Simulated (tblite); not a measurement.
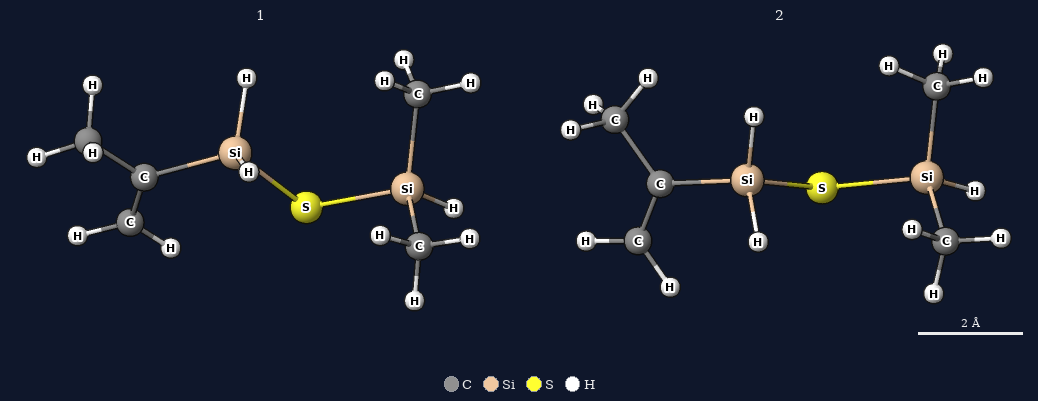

Two geometries of C5H14SSi2, drawn at one scale. One is the start of a relaxation, the other its converged end. A ball-and-stick model, seen face on.

Theory: GFN2-xTB geometry optimisation, gas phase in tblite. 

Q: Which of the two is the end point?

A: Structure 1 is the relaxed one. An H atom moves most after the best rigid fit: 1.69 Å. Largest moves by element: H 1.69 Å, Si 0.67 Å, C 0.67 Å, S 0.40 Å. Some distances before and after: C–Si 1.848 → 1.898 Å, C–H 1.133 → 1.087 Å, C–Si 1.839 → 1.880 Å, C–Si 1.875 → 1.899 Å. Among the angles between lasting bonds that change: Si–S–Si 113.0° → 104.5°, S–Si–H 110.0° → 101.5°, S–Si–H 113.3° → 108.5°. Groups turn about C–Si by about 65°, C–C by about 50°, C–Si by about 25°. Over 204 geometry steps the energy falls by 43.9 kJ/mol. Cost: 2.3 s on 1 thread of Arm Neoverse V1, with other jobs on the host.
